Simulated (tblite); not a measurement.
Geometry relaxation of C₂H₆O₂Si

C₂H₆O₂Si, SMILES CO[Si]OC, computed with GFN2-xTB geometry optimisation, gas phase (tblite 0.8.0).

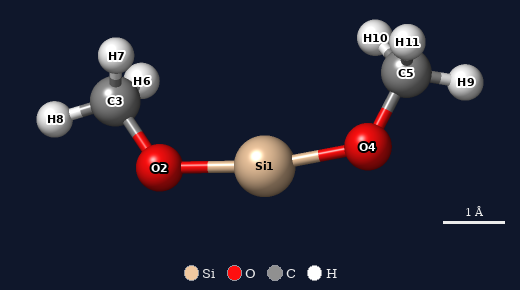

The input geometry (ball-and-stick view, seen at a tilt; atoms are numbered from 1 in the order of the input). Bond lengths as drawn: C–H 1.03 to 1.06 Å, C–O 1.38 to 1.39 Å and O–Si 1.77 Å.

Input file:
```
{"job": {"kind": "relax", "xc": "GFN2-xTB", "basis": "xTB"}, "charge": 0, "multiplicity": 1}
Si     0.933710     0.384806     0.792388
O     -0.700178     0.207827     1.450680
C     -1.876787     0.379931     0.722854
O      2.438974     0.710915    -0.088925
C      2.514657     1.071683    -1.419408
H     -1.873715    -0.303015    -0.070960
H     -1.931425     1.343377     0.365409
H     -2.708749     0.168518     1.343700
H      3.338202     0.611027    -1.845049
H      1.655445     0.782367    -1.905771
H      2.609464     2.092988    -1.504977
```

The first line tells a small driver script what to run in tblite; the rest is the geometry in Å.

Run on 1 CPU thread, shared host.

Command:
```bash
OMP_NUM_THREADS=1 python <driver script> task.json out
```

What the program printed:
```
step      E/eV     max force
  0    -466.31370    4.232
  1    -467.10562    3.551
  2    -468.00279    1.880
  3    -468.27896    1.389
  4    -468.46264    1.303
  5    -468.60872    0.997
  6    -468.70095    0.885
  7    -468.80462    0.706
  8    -468.85287    0.598
  9    -468.87754    0.384
 10    -468.89988    0.300
 11    -468.90681    0.216
 12    -468.90951    0.127
 13    -468.91089    0.109
 14    -468.91191    0.110
 15    -468.91288    0.110
 16    -468.91378    0.107
 17    -468.91503    0.112
 18    -468.91756    0.188
 19    -468.92307    0.286
 20    -468.93429    0.374
 21    -468.95158    0.542
 22    -468.97191    0.600
 23    -468.99793    0.275
 24    -469.00645    0.257
 25    -469.01464    0.314
 26    -469.02024    0.269
 27    -469.02724    0.243
 28    -469.03445    0.224
 29    -469.03992    0.224
 30    -469.05056    0.240
 31    -469.05924    0.222
 32    -469.06769    0.197
 33    -469.07176    0.205
 34    -469.07446    0.117
 35    -469.07600    0.070
 36    -469.07691    0.045
 37    -469.07712    0.037
 38    -469.07735    0.025
 39    -469.07740    0.016
 40    -469.07742    0.010
 41    -469.07743    0.010
 42    -469.07744    0.013
 43    -469.07746    0.015
 44    -469.07749    0.019
 45    -469.07754    0.021
 46    -469.07759    0.019
 47    -469.07765    0.023
 48    -469.07774    0.031
 49    -469.07788    0.039
 50    -469.07808    0.047
 51    -469.07829    0.038
 52    -469.07843    0.030
 53    -469.07852    0.027
 54    -469.07859    0.020
 55    -469.07865    0.018
 56    -469.07869    0.014
 57    -469.07872    0.019
 58    -469.07875    0.025
 59    -469.07881    0.033
 60    -469.07893    0.034
 61    -469.07911    0.039
 62    -469.07924    0.040
 63    -469.07942    0.058
 64    -469.07956    0.042
 65    -469.07986    0.024
 66    -469.07990    0.019
 67    -469.07993    0.011
 68    -469.07994    0.009
 69    -469.07996    0.010
 70    -469.07998    0.009
 71    -469.07999    0.009
 72    -469.08000    0.009
 73    -469.08002    0.010
 74    -469.08008    0.020
 75    -469.08019    0.031
 76    -469.08036    0.040
 77    -469.08054    0.048
 78    -469.08071    0.063
 79    -469.08087    0.065
 80    -469.08109    0.038
 81    -469.08130    0.031
 82    -469.08140    0.018
 83    -469.08147    0.023
 84    -469.08152    0.016
 85    -469.08156    0.012
 86    -469.08158    0.011
 87    -469.08160    0.014
 88    -469.08163    0.017
 89    -469.08167    0.019
 90    -469.08174    0.021
 91    -469.08183    0.022
 92    -469.08196    0.032
 93    -469.08210    0.054
 94    -469.08239    0.039
 95    -469.08264    0.035
 96    -469.08274    0.048
 97    -469.08280    0.041
 98    -469.08289    0.015
 99    -469.08292    0.014
100    -469.08298    0.014
101    -469.08301    0.026
102    -469.08306    0.024
103    -469.08313    0.028
104    -469.08315    0.026
105    -469.08322    0.019
106    -469.08326    0.016
107    -469.08331    0.015
108    -469.08334    0.014
109    -469.08336    0.015
110    -469.08337    0.014
111    -469.08339    0.009
112    -469.08340    0.004
```

Trajectory as extended XYZ (Å, eV, eV/Å), 10 of the 29 frames kept, from step=0 to step=112:
```
11
Properties=species:S:1:pos:R:3:forces:R:3 step=0 energy=-466.31370
Si    0.9337    0.3848    0.7924    1.9390  -1.1920   3.5670
O    -0.7002    0.2078    1.4507    1.7480   0.8530  -2.3940
C    -1.8768    0.3799    0.7229    0.1740  -1.0530   1.3850
O     2.4390    0.7109   -0.0889   -3.1620  -0.1280   0.4850
C     2.5147    1.0717   -1.4194    0.6100  -0.3360   1.0910
H    -1.8737   -0.3030   -0.0710   -0.1870  -1.1240  -1.4110
H    -1.9314    1.3434    0.3654   -0.3140   2.3250  -0.8260
H    -2.7087    0.1685    1.3437   -0.9060  -0.1570   0.7460
H     3.3382    0.6110   -1.8450    1.7620  -0.9950  -0.9610
H     1.6554    0.7824   -1.9058   -2.0180  -0.7970  -1.4670
H     2.6095    2.0930   -1.5050    0.3550   2.6040  -0.2150
11
Properties=species:S:1:pos:R:3:forces:R:3 step=12 energy=-468.90951
Si    1.1415    0.2927    1.1958    0.0130   0.0270  -0.0180
O    -0.4613    0.2946    1.1214    0.0480   0.0090  -0.0500
C    -1.7691    0.3943    0.6364    0.0350   0.0090  -0.0070
O     2.0157    0.6935   -0.0894   -0.0690  -0.0090  -0.0130
C     2.3749    1.0582   -1.3921   -0.0220  -0.0050   0.0380
H    -1.9375   -0.3138   -0.1817    0.0540   0.0370   0.0160
H    -1.9841    1.4092    0.2849    0.0780  -0.0440  -0.0020
H    -2.4462    0.1538    1.4615   -0.0200   0.0090  -0.0550
H     3.2997    0.5288   -1.6458   -0.0820   0.0160  -0.0360
H     1.5974    0.8031   -2.1224    0.0340   0.0150   0.1210
H     2.5685    2.1361   -1.4288   -0.0690  -0.0640   0.0060
11
Properties=species:S:1:pos:R:3:forces:R:3 step=24 energy=-469.00645
Si    1.2460    0.3998    1.4368   -0.0590  -0.2120  -0.1140
O    -0.3466    0.1884    1.2451   -0.0760   0.1340  -0.0280
C    -1.4812    0.4353    0.4529    0.1490  -0.0930   0.1870
O     2.0856    0.5917    0.0687   -0.1630   0.0600  -0.0940
C     2.0534    1.0000   -1.2748    0.0530  -0.0710   0.2170
H    -1.5253   -0.2561   -0.3930    0.1080   0.0840  -0.0720
H    -1.4615    1.4725    0.1032   -0.1070  -0.1160  -0.0700
H    -2.3718    0.2641    1.0687    0.1080   0.1200  -0.0200
H     2.9110    0.5528   -1.7820   -0.0530  -0.0320  -0.0380
H     1.1297    0.7184   -1.7944    0.0660  -0.0410   0.1730
H     2.1604    2.0834   -1.2913   -0.0270   0.1690  -0.1410
11
Properties=species:S:1:pos:R:3:forces:R:3 step=36 energy=-469.07691
Si    1.3009    0.2432    1.5056    0.0250  -0.0170   0.0120
O    -0.3062    0.2290    1.3108    0.0110   0.0170   0.0210
C    -1.2947    0.4766    0.3538    0.0000  -0.0080  -0.0050
O     2.0947    0.6291    0.1483    0.0070  -0.0050  -0.0050
C     1.8614    0.9891   -1.1823    0.0060   0.0290  -0.0340
H    -1.2126   -0.2304   -0.4770   -0.0290   0.0010   0.0010
H    -1.2186    1.4967   -0.0348    0.0060  -0.0180   0.0070
H    -2.2669    0.3494    0.8350   -0.0190   0.0080  -0.0240
H     2.6412    0.5461   -1.8069   -0.0040  -0.0290   0.0200
H     0.8847    0.6443   -1.5332    0.0360   0.0240   0.0070
H     1.9157    2.0774   -1.2793   -0.0390  -0.0010  -0.0010
11
Properties=species:S:1:pos:R:3:forces:R:3 step=48 energy=-469.07774
Si    1.3006    0.2285    1.5007    0.0040   0.0070  -0.0100
O    -0.3084    0.2253    1.3142   -0.0050  -0.0030   0.0080
C    -1.2996    0.4739    0.3594    0.0110  -0.0030  -0.0020
O     2.0905    0.6355    0.1472   -0.0090   0.0080  -0.0070
C     1.8672    0.9949   -1.1865    0.0070   0.0010   0.0180
H    -1.2308   -0.2419   -0.4643   -0.0160  -0.0260  -0.0050
H    -1.2101    1.4866   -0.0432    0.0000   0.0180   0.0060
H    -2.2736    0.3660    0.8424    0.0090   0.0090  -0.0070
H     2.6558    0.5504   -1.7980   -0.0150  -0.0080  -0.0130
H     0.8947    0.6487   -1.5446    0.0110  -0.0190  -0.0040
H     1.9133    2.0826   -1.2873    0.0020   0.0150   0.0180
11
Properties=species:S:1:pos:R:3:forces:R:3 step=64 energy=-469.07956
Si    1.3028    0.1967    1.4962   -0.0010  -0.0080   0.0130
O    -0.3060    0.1759    1.3040    0.0080   0.0050  -0.0010
C    -1.2857    0.4653    0.3493   -0.0090   0.0070   0.0000
O     2.0861    0.6459    0.1527    0.0170   0.0100   0.0190
C     1.8549    1.0119   -1.1766   -0.0040   0.0060  -0.0050
H    -1.3202   -0.3177   -0.4138    0.0150   0.0090  -0.0110
H    -1.0987    1.4304   -0.1297    0.0100  -0.0090  -0.0170
H    -2.2527    0.5054    0.8537   -0.0330  -0.0030   0.0270
H     2.6690    0.6148   -1.7875   -0.0160  -0.0070  -0.0170
H     0.9032    0.6197   -1.5432    0.0160  -0.0150  -0.0270
H     1.8470    2.1020   -1.2651   -0.0030   0.0060   0.0190
11
Properties=species:S:1:pos:R:3:forces:R:3 step=76 energy=-469.08036
Si    1.3057    0.1698    1.4879   -0.0260  -0.0010   0.0080
O    -0.3038    0.1711    1.2989   -0.0200   0.0080  -0.0090
C    -1.2894    0.4680    0.3515    0.0110  -0.0050  -0.0350
O     2.0908    0.6297    0.1491    0.0150   0.0010  -0.0030
C     1.8564    1.0171   -1.1739    0.0090   0.0050  -0.0120
H    -1.3785   -0.3470   -0.3732    0.0140  -0.0100   0.0050
H    -1.0628    1.3945   -0.1843   -0.0020   0.0030   0.0260
H    -2.2443    0.5808    0.8696    0.0110   0.0100   0.0210
H     2.6976    0.6816   -1.7844    0.0130  -0.0110  -0.0070
H     0.9358    0.5770   -1.5665    0.0080   0.0210   0.0010
H     1.7921    2.1078   -1.2348   -0.0340  -0.0200   0.0060
11
Properties=species:S:1:pos:R:3:forces:R:3 step=88 energy=-469.08163
Si    1.3074    0.1479    1.4849   -0.0060  -0.0010  -0.0020
O    -0.3025    0.2029    1.3093   -0.0040   0.0020  -0.0010
C    -1.2802    0.4855    0.3495   -0.0080  -0.0010  -0.0010
O     2.0951    0.5703    0.1336   -0.0010   0.0040   0.0010
C     1.8477    1.0048   -1.1729    0.0050  -0.0040   0.0050
H    -1.3784   -0.3536   -0.3456   -0.0050   0.0100  -0.0060
H    -1.0387    1.3908   -0.2147    0.0080  -0.0050   0.0110
H    -2.2335    0.6322    0.8632    0.0160  -0.0050   0.0010
H     2.7263    0.7795   -1.7815    0.0010   0.0010   0.0020
H     0.9774    0.5048   -1.6058    0.0020  -0.0070   0.0010
H     1.6789    2.0854   -1.1800   -0.0070   0.0050  -0.0100
11
Properties=species:S:1:pos:R:3:forces:R:3 step=100 energy=-469.08298
Si    1.3098    0.1086    1.4784   -0.0010   0.0040  -0.0120
O    -0.3002    0.1725    1.3025    0.0020   0.0000  -0.0030
C    -1.2678    0.5078    0.3492    0.0090  -0.0040   0.0090
O     2.0957    0.5622    0.1347   -0.0110   0.0000   0.0010
C     1.8349    0.9924   -1.1708   -0.0050  -0.0030   0.0040
H    -1.4269   -0.3301   -0.3357    0.0010   0.0030  -0.0050
H    -0.9741    1.3889   -0.2268    0.0010   0.0040  -0.0040
H    -2.2029    0.7207    0.8714   -0.0080  -0.0020   0.0050
H     2.7597    0.9162   -1.7466    0.0050  -0.0010  -0.0010
H     1.0674    0.3764   -1.6476    0.0030  -0.0040   0.0070
H     1.5038    2.0349   -1.1688    0.0030   0.0050  -0.0010
11
Properties=species:S:1:pos:R:3:forces:R:3 step=112 energy=-469.08340
Si    1.3100    0.1297    1.4856    0.0000  -0.0020   0.0000
O    -0.3001    0.1831    1.3073   -0.0010   0.0000  -0.0010
C    -1.2660    0.5138    0.3509    0.0000   0.0010   0.0000
O     2.0944    0.5706    0.1375   -0.0010   0.0010  -0.0010
C     1.8330    0.9809   -1.1741    0.0000   0.0020   0.0010
H    -1.3632   -0.2897   -0.3851    0.0010   0.0000   0.0020
H    -1.0117    1.4423   -0.1673    0.0000   0.0000   0.0000
H    -2.2224    0.6425    0.8625    0.0000   0.0000  -0.0020
H     2.7522    0.8749   -1.7543    0.0010  -0.0030  -0.0030
H     1.0495    0.3723   -1.6336    0.0010  -0.0010   0.0020
H     1.5240    2.0300   -1.1894   -0.0020   0.0020   0.0010
```

Results in brief:

| quantity | value |
| --- | --- |
| outcome | converged |
| total energy | −469.0834 eV |
| wall time | 1.2 s |
| peak memory | 0.18 GiB |

Hardware: one thread of Arm Neoverse V2. The machine was shared with other jobs.
